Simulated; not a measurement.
# Band gap of MoS2/WS2 (heterobilayer) from density functionals to GW, part 2 of 2

What gap does each level of theory give for MoS2/WS2 (heterobilayer), and in what time?

Density functionals, hybrids and G0W0, plane waves, PAW. Known limits of the many-body steps: finite bands, screening cutoff and k mesh; no spin-orbit coupling in G0W0.

So far. Step 4 (HSE06 on the 9×9×1 mesh): Over mesh and listed points the gap is 1.659 eV, from k = Γ to k = (0.333, 0.333, 0.000). The least direct gap found is 2.263 eV, at k = (0.333, 0.333, 0.000). HSE06 against PBEsol: 1.659 − 1.106 = +0.553 eV. Mesh, set of files and cutoff are the same, but the conduction bottom lies at another k point, so this need not be the shift of one pair of states. The program's warnings for this run: metallic iterate.

In doubt: masses and optical values from hybrid runs of this build are listed as unsure (step 6), which bears on the screening that GW takes from such a start.

## (6) G0W0@HSE06, 9×9×1 mesh, 312 empty bands, screening to 54 eV

This step: G0W0 on HSE06, plane waves, PAW.

The input, input.yaml:

```yaml
crystal:
  lattice:
    - [3.1191152314, 0.0, 0.0]
    - [-1.5595576157, 2.7012330277, 0.0]
    - [0.0, 0.0, 41.1]
  atoms:
    - { symbol: Mo, position: [0.3333333333, 0.6666666667, 0.4289241179] }
    - { symbol: S, position: [0.6666666667, 0.3333333333, 0.4668383711] }
    - { symbol: S, position: [0.6666666667, 0.3333333333, 0.3908891087] }
    - { symbol: W, position: [0.6666666667, 0.3333333333, 0.5708371554] }
    - { symbol: S, position: [0.0, 0.0, 0.6091108913] }
    - { symbol: S, position: [0.0, 0.0, 0.5325929808] }
  periodic: [true, true, false]
kpoints:
  mp_grid: { grid: [9, 9, 1] }
hamiltonian:
  xc: hse06
  pseudopotentials: { kind: paw, paw: { folder: "./paw" } }
scf:
  occupations: { method: fixed }
gw:
  n_empty_bands: 312
  ecut_chi: 54
  qp_bands: [v2, c2]
  qp_kpoints: band_edges
  screening: { model: contour_deformation }
```

Started as:

```
$ dft run input.yaml --threads 3 --pin off --max-ram 92160MiB --backend cuda --events-out ev --progress --plain --runs-dir out --devices 1 --max-vram 13GiB
```

Numbers of over 12 decimals in the logs are rounded to 6 here.

What it wrote:

```text
GPUs: using 1 of 1 available (devices: 1).
[...]
GPU FFT provider: cuFFT
GPU libraries: cuBLAS 13.8.2, cuFFT 12.4.0, cuSOLVER 12.3.4
Crystal: 6 atoms, lattice volume = 346.286 Å³
Basis set: ecut = 420 eV, 6713 PW (Γ)
Bands: 32, of which v1, the nominal top of the filled ones, is band 26 counted from 1 (25 counted from 0)
Symmetry: 6 space group operations
[...]
k-points: 12 of 81 (time reversal used)
[...]
1    27     -2.8770   -13.3371    -3.5346   -17.4567  0.7660    -2.2858    -2.2921  root
     1    28     -2.7901   -13.5295    -3.7294   -17.8850  0.7721    -2.1573    -2.1639  root
[...]
11    25     -6.2416   -19.1824     0.6487   -18.9561  0.7682    -5.8209    -5.8192  root
    11    26     -6.1554   -18.7387     0.7129   -18.2860  0.7824    -5.8959    -5.8952  root
    11    27     -3.8918   -16.0887    -3.2720   -20.1314  0.7654    -3.1124    -3.1211  root
    11    28     -3.5667   -15.7290    -3.2283   -19.6011  0.7827    -2.9174    -2.9229  root
[key lines of the parts left out:]
Free energy (F): -18960.209276 eV
Fermi energy:    -5.551059 eV
```

Elapsed: 3.2 min, on 1 × NVIDIA H100 80GB HBM3 (shared by 6 runs) with 3 threads of AMD EPYC 7R13 (Zen 3), shared host; peak memory 2.8 GiB; 3.1 min of CPU time.

This step gave:

```yaml
bands_summed: 338
plane_waves_in_the_screening_matrix: 283
g0w0_gap_over_the_corrected_points: 2.009 eV
k_of_the_valence_top: 0, 0, 0
k_of_the_conduction_bottom: 0.1111, 0.2222, 0
starting_gap_on_the_mesh: 1.659 eV
z_at_the_valence_top: 0.7785
z_at_the_conduction_bottom: 0.7778
least_direct_g0w0_gap_over_the_corrected_points: 2.698 eV
```

Over 9 of 12 irreducible mesh points the G0W0 gap is 2.009 eV, from k = Γ to k = (0.111, 0.222, 0.000). The HSE06 gap of this run on the mesh is 1.659 eV. Other states bound it: the two that bound the G0W0 gap lie 1.790 eV apart in HSE06, so state for state the correction is 2.009 − 1.790 = +0.219 eV, while gap against gap it is 2.009 − 1.659 = +0.350 eV. G0W0@HSE06 against G0W0@PBEsol with 697 bands: 2.009 − 1.806 = +0.203 eV. The runs also differ in empty bands (671 and 312) and screening cutoff (eV) (90.0 and 54), so how much of this comes from the start alone is not known. The program's warnings for this run: metallic iterate.

## (7) All levels together

Each gap is the least one over the points named; times are wall times on shared hosts, not benchmarks. A G0W0 time includes the run's own self-consistent start. Runs with listed points see these and the mesh alone, so an edge that moves elsewhere is missed. Rows marked * are further runs, not shown as steps, whose inputs differ from the G0W0 step on the same start in the columns given; solver thresholds can differ too.

```tsv
level	mesh	files, cutoff	bands summed, screening	points	gap (eV)	valence top	conduction bottom	least direct gap (eV)	time
PBEsol	9×9×1	soft_1 PAW, 420 eV	-	mesh and path	1.106	Γ	(0.167, 0.167, 0.000)	1.813	14 s
PBEsol+SOC	9×9×1	soft_1 PAW, 420 eV	-	mesh and listed points	1.031	Γ	(0.167, 0.167, 0.000)	1.600	12 s
HSE06	9×9×1	soft_1 PAW, 420 eV	-	mesh and listed points	1.659	Γ	(0.333, 0.333, 0.000)	2.263	44 s
G0W0@PBEsol*	9×9×1	soft_1 PAW, 420 eV	304, 50 eV	10 of 12 irreducible mesh points	1.745	Γ	(0.111, 0.222, 0.000)	2.499	62 s
G0W0@PBEsol	9×9×1	soft_1 PAW, 420 eV	697, 90 eV	10 of 12 irreducible mesh points	1.806	Γ	(0.111, 0.222, 0.000)	2.485	2.4 min
G0W0@HSE06	9×9×1	soft_1 PAW, 420 eV	338, 54 eV	9 of 12 irreducible mesh points	2.009	Γ	(0.111, 0.222, 0.000)	2.698	3.2 min
```

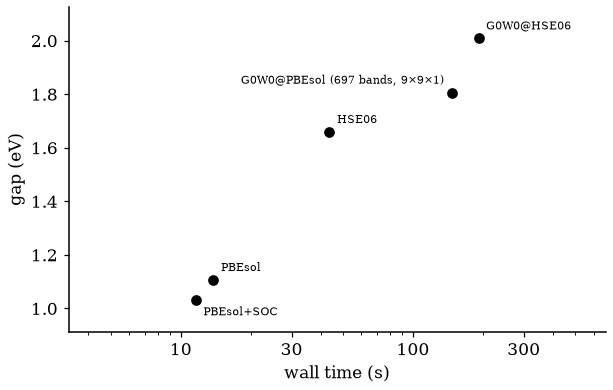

Gap against wall time for the runs shown as steps.

## (8) Summary of results

```
PBEsol, over mesh and path                                            : 1.106 eV
PBEsol+SOC, over mesh and listed points                               : 1.031 eV
HSE06, over mesh and listed points                                    : 1.659 eV
G0W0@PBEsol (697 bands, 9×9×1), over 10 of 12 irreducible mesh points : 1.806 eV
G0W0@HSE06, over 9 of 12 irreducible mesh points                      : 2.009 eV
known limits                                                          : finite bands, screening cutoff and k mesh; no spin-orbit coupling in G0W0
```

The rows run from 1.031 eV (PBEsol+SOC) to 2.009 eV (G0W0@HSE06). They differ in bands and screening cutoff of G0W0 and the points over which the gap was sought as well as in level, so only pairs that share these are like for like. PBEsol+SOC against PBEsol: 1.031 − 1.106 = −0.075 eV, with the same mesh, set of files (read in its fully relativistic form for the spin-orbit run) and cutoff, and both edges at the same k points. The spin-orbit run sees mesh and listed points alone, so its gap is an upper bound: the coupling can move an edge off these points, the more so as this crystal has no centre of inversion, and the change over the zone, its sign included where it is small, is not known. G0W0@PBEsol (697 bands, 9×9×1) moves the gap of its own start on the mesh by 1.806 − 1.181 = +0.625 eV, with other states at the edges (they lie 1.186 eV apart at the start). Over mesh and path, PBEsol puts the conduction bottom at k = (0.167, 0.167, 0.000), where no G0W0 correction was computed. The G0W0 gap over the whole zone is therefore not known from this run; at its settings it can only be equal to or under the 1.806 eV found, and no correction is carried over from another point. For the start itself the gap is 1.106 eV over mesh and path and 1.181 eV on the mesh of the G0W0 run. G0W0@HSE06 moves the gap of its own start on the mesh by 2.009 − 1.659 = +0.350 eV, with other states at the edges (they lie 1.790 eV apart at the start). Both edges that HSE06 shows over mesh and listed points lie at k points where levels were corrected. G0W0 has the conduction bottom at another k point than that. Levels at other points were not corrected, so a lower G0W0 gap elsewhere in the zone is not ruled out. What spin-orbit coupling does to the G0W0 levels was not computed, so no sum with the G0W0 gap is formed. For G0W0@PBEsol: from 304 bands and 50 eV to 697 bands and 90 eV the gap moves by 1.806 − 1.745 = +0.061 eV; bands and screening cutoff rise together, so their parts are not told apart. Two runs can't test a law of convergence, so the limit is not known. The other G0W0 rows are shown at one basis each (338 bands), so their distance from the limit is not known here. For G0W0@PBEsol (697 bands, 9×9×1): the program's warnings for this run: pseudo functional mismatch. For G0W0@HSE06: the program's warnings for this run: metallic iterate. For the further run with 304 bands on the 9×9×1 mesh, the program warns: pseudo functional mismatch. The G0W0 runs are scalar-relativistic. No pair of G0W0 runs that differ in the mesh alone is shown (9×9×1 is a supercell whose nearest images lie 28 Å apart), so the error from the mesh is not known here. G0W0 is shown with one set of atomic data (soft_1 PAW), so the error from the files is not known here.

[Paths, hosts, dates, memory and timing lines, banners, echoed tables and standing remarks are left out of the program output.]

[Logs are printed without paths, hosts, clocks, repeated set-up lines and the standing remarks that a program may print on its own settings, such as how far it seeks lower states.]

[Runs of the session that timed out or met a known fault of the program may be left out.]

[Cells called generated may have been cut or substituted from an entry of the Crystallography Open Database or the Materials Project.]

[Hosts, paths, dates, database ids (printed as entryN), source tags and the programs' standing remarks are cut or masked in the printed files.]
